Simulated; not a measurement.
# Na3Bi (model cell, started as anti-ReO3 type): from the cell to its phonons, part 2 of 2

Wanted: phonon frequencies of Na3Bi (model cell, started as anti-ReO3 type) and what follows from them.

DFT PBEsol, scalar-relativistic, plane waves, PAW; PAW set soft_1.

So far. Step 3 (Tight relaxation, k-mesh 6×6×6): The forces vanish by symmetry and the pressure is 0.008 GPa, within the tolerances set. The cell now holds 55.45 Å³/atom.

The structure was built from a prototype and need not be the compound's stable phase.

In doubt: the program warns that the response may not be converged on this k-mesh (steps 4, 6), which bears on the force constants and all frequencies.

## 4. A first phonon run

The phonons are first tried on the mesh that the gap suggested.

Contents of input.yaml:

```yaml
crystal:
  lattice:
    - [6.0530666295, 0.0, 0.0]
    - [0.0, 6.0530666295, 0.0]
    - [0.0, 0.0, 6.0530666295]
  atoms:
    - { symbol: Bi, position: [0.0, 0.0, 0.0] }
    - { symbol: Na, position: [0.5, 0.0, 0.0] }
    - { symbol: Na, position: [0.0, 0.5, 0.0] }
    - { symbol: Na, position: [0.0, 0.0, 0.5] }
kpoints:
  mp_grid: { grid: [6, 6, 6] }
hamiltonian:
  xc: pbesol
  pseudopotentials: { kind: paw, paw: { folder: soft_1 }, xc_functional: pbe }
scf:
  occupations: { method: fixed }
output:
  eigenvalues: true
phonons:
  method: dfpt
  dielectric: true
  rigid_motions: translations
```

Launch:

```console
> dft run input.yaml --threads 4 --pin off --max-ram 10240MiB --backend cpu --events-out ev --progress --plain --runs-dir out
```

Numbers of over 12 decimals in the logs are rounded to 6 here.

Output:

```text
[...]
Crystal: 4 atoms, lattice volume = 221.782 Å³
Basis set: ecut = 420 eV, 4385 PW (Γ), exchange–correlation on 90×90×90 points (8 copies of the dense FFT grid, shifted against one another)
Bands: 26, of which v1, the nominal top of the filled ones, is band 21 counted from 1 (20 counted from 0)
Symmetry: 48 space group operations
k-points: 80 of 216 (irreducible under 2 space group operations, time reversal used)
[...]
optical modes at Γ + LO–TO along q̂ = [1.0000, 0.0000, 0.0000]:
      ω (cm⁻¹)  modes    IR ((D/Å)²/amu)
[...]
optical modes at Γ + LO–TO along q̂ = [0.0000, 1.0000, 0.0000]:
      ω (cm⁻¹)  modes    IR ((D/Å)²/amu)
[...]
optical modes at Γ + LO–TO along q̂ = [0.0000, 0.0000, 1.0000]:
      ω (cm⁻¹)  modes    IR ((D/Å)²/amu)
[...]
53.52      2             0.1074
         54.24      1             0.0433
        213.57      2             5.9559
        224.64      1             2.9883
[key lines of the parts left out:]
SCF converged after 11 iterations
Free energy (F): -16672.778116 eV
Fermi energy:    0.493125 eV
```

The job ended after 74 s (4 threads of Intel Xeon Platinum 8488C (Sapphire Rapids), shared host; peak memory 2 GiB; 4.4 min of CPU time).

This step gave:

- sum-rule residual before enforcement: 4.33e-5 eV/Å²
- miss of the charge sum rule: 9.86e-4 e
- estimated error of the dielectric tensor: 0.02619
- estimated error of the Born charges: 0.01991 e
- point group: m-3m
- highest optical mode at the zone centre (no LO-TO term): 213.6 cm⁻¹
- lowest optical zone-centre mode: 50.26 cm⁻¹
- mean high-frequency dielectric constant: 5.914
- largest Born charge (third of the trace): -1.839 e
- mean static dielectric constant: 6.723
- top of the zone-centre spectrum with the field: 224.6 cm⁻¹

The highest optical mode at Γ without the field comes at 213.6 cm⁻¹, but the log warns of the mesh: “the force constants stand on the 6×6×6 k-mesh, whose period is 9.39 times the interband length at k = (0.0000, 0.0000, 0.0000), direct gap 0.541 eV, under 14: take them and everything formed from them as unconverged”.

## 5. Relaxing to small forces for the phonons, k-mesh 10×10×10

The k mesh is raised to 10×10×10 since a zone-centre run on the first mesh warned that it was too coarse for the force constants, and the cell is relaxed again on it.

input.yaml, the sections that differ from step 4:

```yaml
kpoints:
  mp_grid: { grid: [10, 10, 10] }
output:
  forces: true
  stress: true
  eigenvalues: true
relax:
  adjacent_minimum: "off"
  f_tol: 0.001
  max_steps: 60
  cell: { stress_tol: 0.01 }
# crystal, hamiltonian, scf: as in step 4
# phonons: removed
```

Output:

```text
[...]
Crystal: 4 atoms, lattice volume = 221.782 Å³
Basis set: ecut = 420 eV, 4385 PW (Γ), exchange–correlation on 90×90×90 points (8 copies of the dense FFT grid, shifted against one another)
Bands: 26, of which v1, the nominal top of the filled ones, is band 21 counted from 1 (20 counted from 0)
Symmetry: 48 space group operations
[...]
k-points: 56 of 1000
[...]
--- Relaxed structure (1 steps of the walk, 1 accepted, 1 SCFs on fresh bases) ---
[...]
cell:  # Å, volume = 221.7820 Å³
    - [6.0530666295, 0.0, 0.0]
    - [0.0, 6.0530666295, 0.0]
    - [0.0, 0.0, 6.0530666295]
  atoms:
    - { symbol: Bi, position: [0.0, 0.0, 0.0] }
    - { symbol: Na, position: [0.5, 0.0, 0.0] }
    - { symbol: Na, position: [0.0, 0.5, 0.0] }
    - { symbol: Na, position: [0.0, 0.0, 0.5] }
[key lines of the parts left out:]
SCF converged after 6 iterations
Free energy (F): -16672.779435 eV
Fermi energy:    0.490404 eV
P = ⅓ Tr σ = 0.0070 GPa (0.070 kbar)
```

Run time: 8.7 s. Hardware: 4 threads; peak memory 0.76 GiB.

Little changed from the start: no atom moved by 0.005 Å and no cell edge by 0.1 %.

Numbers from this step:

| Property | Result |
| --- | --- |
| pressure | 0.007038 GPa |
| gap on the k-mesh | 0.3474 eV |
| direct gap on mesh | 0.5422 eV |

The forces vanish by symmetry and the pressure is 0.007 GPa, within the tolerances set. The cell now holds 55.45 Å³/atom.

## 6. Modes at Γ

The zone centre is the only wavevector solved here; it holds the modes that light can see, as far as symmetry allows. The response to a homogeneous field gives the Born charges and the dielectric tensor.

input.yaml, as its differences from that of step 5:

```diff
@@ -18,9 +18,6 @@
 output:
-  forces: true
-  stress: true
   eigenvalues: true
-relax:
-  adjacent_minimum: "off"
-  f_tol: 0.001
-  max_steps: 60
-  cell: { stress_tol: 0.01 }
+phonons:
+  method: dfpt
+  dielectric: true
+  rigid_motions: translations
```

Output:

```text
[...]
Crystal: 4 atoms, lattice volume = 221.782 Å³
Basis set: ecut = 420 eV, 4385 PW (Γ), exchange–correlation on 90×90×90 points (8 copies of the dense FFT grid, shifted against one another)
Bands: 26, of which v1, the nominal top of the filled ones, is band 21 counted from 1 (20 counted from 0)
Symmetry: 48 space group operations
k-points: 312 of 1000 (irreducible under 2 space group operations, time reversal used)
[...]
SCF iter   1: F=—  HF=-16673.562789 eV  |F-HF|=—  |Δ(HF+E_count)|=         —  Δρ=2.82e-2  dr2=1.86e0  ethr=3.10e-3  ⟨swp⟩=5.0  Hψ=33023  notcnv=0  defer=771
[...]
SCF iter  11: F=-16672.779435 eV  HF=-16672.779435 eV  |F-HF|=1.06e-10  |Δ(HF+E_count)|=   1.99e-9  Δρ=4.56e-8  dr2=4.40e-12  ethr=1.00e-12  ⟨swp⟩=14.4  Hψ=50733  notcnv=0
SCF 1 converged in 11 iterations: F = -16672.779435 eV  dr2 = 4.40e-12
[...]
Bands: 22, of which v1, the nominal top of the filled ones, is band 21 counted from 1 (20 counted from 0)
k-points: 56 of 1728
[...]
Eigensolver: Dense (56 Hₖ)
SCF iter   1: F=—  HF=-16672.773066 eV  |F-HF|=—  |Δ(HF+E_count)|=         —  Δρ=3.40e-5  dr2=9.27e-7  ethr=1.00e-1
[...]
SCF iter   3: F=-16672.773067 eV  HF=-16672.773067 eV  |F-HF|=1.77e-8  |Δ(HF+E_count)|=   4.63e-7  Δρ=1.93e-6  dr2=1.92e-8  ethr=6.08e-10
SCF 1 converged in 3 iterations: F = -16672.773067 eV  dr2 = 1.92e-8
[...]
WARN: field response: inside a basis, on 12×12×12 points, no mesh in reach settles it: take ε∞, Z* and everything formed from them with what they may err, as stated (eps_inf_uncertainty, zstar_uncertainty_e), and compare with field_mesh: kpoints on a denser kpoints.mp_grid
[...]
SCF converged after 11 iterations
Free energy (F): -16672.779435 eV
[...]
Internal energy: -16672.779435 eV  (E = F + TS)
E sigma→0 (E₀):  -16672.779435 eV
Fermi energy:    0.490405 eV
[...]
--- Band table (eV; the first three rows and the last of 312) ---
  k-point 0: bands = [... 17 lower, -8.6068, 0.2956, 0.2956, 0.2956, 0.8378, 3.5675, 3.5675, 5.7495, ... 1 higher]
  k-point 1: bands = [... 17 lower, -8.6028, 0.1016, 0.3050, 0.3050, 1.0209, 3.6076, 3.6443, 5.5410, ... 1 higher]
  k-point 2: bands = [... 17 lower, -8.5922, -0.2068, 0.3301, 0.3301, 1.3127, 3.7268, 3.7652, 5.1547, ... 1 higher]
  k-point 311: bands = [... 17 lower, -8.4816, -0.2963, -0.2963, -0.2963, 2.7565, 2.7565, 2.7565, 3.9948, ... 1 higher]
[...]
ASR residual: 4.375e-5 → 0.000e0 eV/Å²; symmetrization residual: 1.378e-5 eV/Å²
  ASR residual per site (eV/Å²): 4.38e-5 2.07e-5 2.07e-5 2.07e-5
[...]
ε∞ (high-frequency dielectric tensor):
        5.895980     0.000000    -0.000000
        0.000000     5.895980     0.000000
       -0.000000     0.000000     5.895980
  ε⁰ (static dielectric tensor: ions relaxed, cell fixed):
        6.704969     0.000000    -0.000000
        0.000000     6.704969     0.000000
       -0.000000     0.000000     6.704969
  ε⁰ − ε∞ (ionic part):
        0.808989     0.000000    -0.000000
        0.000000     0.808989     0.000000
       -0.000000     0.000000     0.808989
[...]
Born effective charges Z* (e; rows j = field, columns β = displacement):
    site 0:
        -1.83943   -0.00000    0.00000
        -0.00000   -1.83943    0.00000
        -0.00000    0.00000   -1.83943
    site 1:
         1.62002    0.00000    0.00000
        -0.00000    0.10970    0.00000
        -0.00000    0.00000    0.10970
    site 2:
         0.10970    0.00000    0.00000
        -0.00000    1.62002    0.00000
        -0.00000    0.00000    0.10970
    site 3:
         0.10970   -0.00000    0.00000
         0.00000    0.10970    0.00000
         0.00000    0.00000    1.62002
  Z* charge neutrality: 2.289e-4 e pre-enforcement
  solved inside a basis spanned on kpoints, on 12×12×12 k-points, which do not settle them: ε∞ is read to err by 4.3e-2, Z* by 2.5e-2 e (field_mesh: kpoints solves on kpoints); Z* is corrected for what the basis lacks
  optical modes at Γ without the LO–TO term, one row a degenerate level:
      ω (cm⁻¹)  modes    IR ((D/Å)²/amu)
         50.15      3             0.0000
         53.53      3             0.1621
        213.59      3             8.9321
  optical modes at Γ + LO–TO along q̂ = [1.0000, 0.0000, 0.0000]:
      ω (cm⁻¹)  modes    IR ((D/Å)²/amu)
         50.15      3             0.0000
         53.53      2             0.1081
         54.27      1             0.0436
        213.59      2             5.9547
        224.69      1             2.9878
  optical modes at Γ + LO–TO along q̂ = [0.0000, 1.0000, 0.0000]:
      ω (cm⁻¹)  modes    IR ((D/Å)²/amu)
         50.15      3             0.0000
         53.53      2             0.1081
         54.27      1             0.0436
        213.59      2             5.9547
        224.69      1             2.9878
  optical modes at Γ + LO–TO along q̂ = [0.0000, 0.0000, 1.0000]:
      ω (cm⁻¹)  modes    IR ((D/Å)²/amu)
         50.15      3             0.0000
         53.53      2             0.1081
         54.27      1             0.0436
        213.59      2             5.9547
        224.69      1             2.9878
```

The job ended after 3.9 min (4 threads; peak memory 5.8 GiB).

In the SCF lines HF is the Harris–Foulkes energy and dr2 the Hartree energy of the density residual, in eV; the loop may stop once dr2 is under the threshold and the program's other checks hold. Hψ counts applications of the Hamiltonian.

This step gave:

* sum-rule residual before enforcement: 4.38e-5 eV/Å²
* miss of the charge sum rule: 2.29e-4 e
* estimated error of the dielectric tensor: 0.04330
* estimated error of the Born charges: 0.02466 e
* lowest optical zone-centre mode: 50.15 cm⁻¹
* mean high-frequency dielectric constant: 5.896
* mean static dielectric constant: 6.705
* top of the zone-centre spectrum with the field: 224.7 cm⁻¹

Without the LO-TO term. Patterns of degenerate modes are one choice out of their space. The modes at Γ (shares of kinetic energy by element, %):

```tsv
mode	frequency (cm⁻¹)	symmetry	Bi %	Na %
1	0.0	acoustic	75	25
2	0.0	acoustic	75	25
3	0.0	acoustic	75	25
4	50.1	T2u	0	100
5	50.1	T2u	0	100
6	50.1	T2u	0	100
7	53.5	T1u	16	84
8	53.5	T1u	16	84
9	53.5	T1u	16	84
10	213.6	T1u	9	91
11	213.6	T1u	9	91
12	213.6	T1u	9	91
```

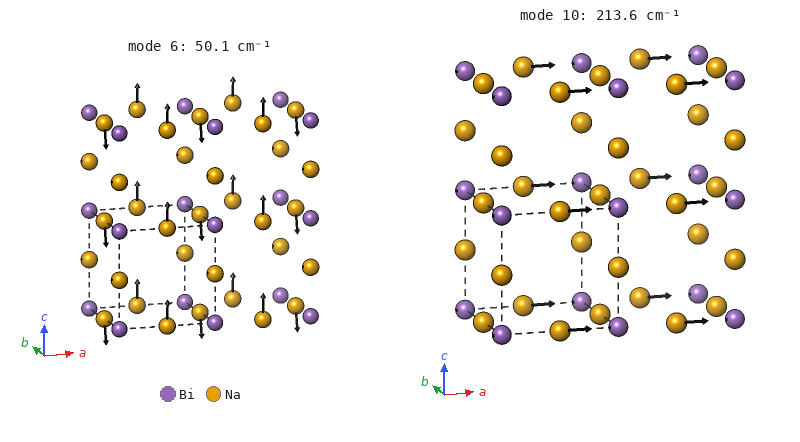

Displacement patterns of modes 6 and 10 at Γ; arrows are exaggerated. 2×1×2 cells are drawn. Some periodic images of atoms are drawn too.

High-frequency dielectric tensor, which the program warns is not settled by the k meshes in reach. Tensor:

```tsv
	x	y	z
x	5.896	0	0
y	0	5.896	0
z	0	0	5.896
```

Static dielectric tensor, which the program warns is not settled by the k meshes in reach. Tensor:

```tsv
	x	y	z
x	6.705	0	0
y	0	6.705	0
z	0	0	6.705
```

Optical modes at the zone centre, without and with the macroscopic field of the longitudinal modes; each column is sorted by frequency, so a row need not hold one and the same mode. Modes with and without the field, by row:

```tsv
rank among optical modes	no field (cm⁻¹)	q along (1, 0, 0) (cm⁻¹)
1	50.1	50.1
2	50.1	50.1
3	50.1	50.1
4	53.5	53.5
5	53.5	53.5
6	53.5	54.3
7	213.6	213.6
8	213.6	213.6
9	213.6	224.7
```

Born charge (rows field, columns displacement) (e), principal values of the symmetric part by kind of site:

```tsv
atom	atoms with these values	low	middle	high	mean
Bi1	1	-1.84	-1.84	-1.84	-1.84
Na2	3	0.11	0.11	1.62	0.61
```

In full for Bi1:

```
-1.84  0.00  0.00
 0.00 -1.84  0.00
 0.00  0.00 -1.84
```

Transverse modes. Infrared lines, with heights relative to the strongest:

```tsv
position (cm⁻¹)	label	relative intensity
50	T2u	0.0
54	T1u	1.8
214	T1u	100
```

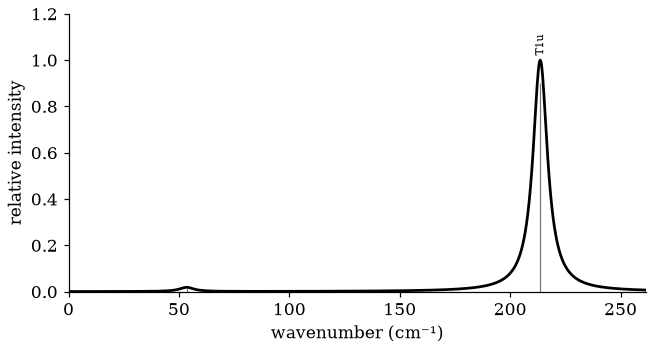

The infrared spectrum, broadened with Lorentzians of width 8 cm⁻¹; bars mark the lines.

Before it was imposed, the acoustic sum rule was missed by 4.4e-5 eV/Å² and the charge sum rule by 2.3e-4 e. Small misses are needed for a sound result but don't prove that mesh and cutoff are converged. Against the first mesh the highest mode moved by +0.0 cm⁻¹. The lowest optical mode is real, 50.1 cm⁻¹.

The log warns of the k mesh: “the force constants stand on the 10×10×10 k-mesh, whose period is 11.77 times the interband length at k = (0.0000, 0.0000, 0.0000), direct gap 0.542 eV, under 14: take them and everything formed from them as unconverged”.

## 7. Results

```yaml
space_group_after_relaxation_within_0p01_a: Pm-3m
volume_per_atom: 55.4 Å³
gap_on_the_k_mesh: 0.347 eV
highest_optical_mode_at_the_zone_centre_no_lo_to_term: 214 cm⁻¹
top_of_the_zone_centre_spectrum_with_the_field: 225 cm⁻¹
lowest_optical_zone_centre_mode: 50.1 cm⁻¹
mean_high_frequency_dielectric_constant: 5.90
mean_static_dielectric_constant: 6.71
largest_born_charge_third_of_the_trace: -1.84 e
imaginary_modes_at_gamma_the_only_wavevector_solved: none
```

**Reading.** The structure is stable against zone-centre distortions, since no mode there is imaginary; other wavevectors were not solved, so zone-boundary instabilities are untested. Without the field, the optical modes at Γ span 50 to 214 cm⁻¹. No dispersion was computed. The highest mode in this list at Γ, 213.6 cm⁻¹, is mostly motion of Na (91 % of the kinetic energy). With the macroscopic field of the longitudinal modes the top of the zone-centre spectrum lies at 225 cm⁻¹, against 214 cm⁻¹ without it. Lattice motion raises the mean dielectric constant from 5.896 to 6.705. The strongest infrared line is at 214 cm⁻¹. With the field response the log warns that the k mesh is coarse for the force constants too, so the frequencies may not be converged. In at least one run the field response is not settled by the k meshes in reach, so its dielectric tensor, Born charges and longitudinal modes are rough. Spin-orbit coupling is left out, which can matter for the heavy elements here. The PAW files were made for PBE and serve the other functionals too. The starting cell was built on a prototype and not taken from a measurement, so the phase need not exist. These are harmonic frequencies at zero temperature: anharmonic shifts, linewidths and thermal expansion are left out.

[Logs are printed without paths, hosts, clocks, repeated set-up lines and the standing remarks that a program may print on its own settings, such as how far it seeks lower states.]

[Hosts, paths, dates, database ids (printed as entryN), source tags and the programs' standing remarks are cut or masked in the printed files.]
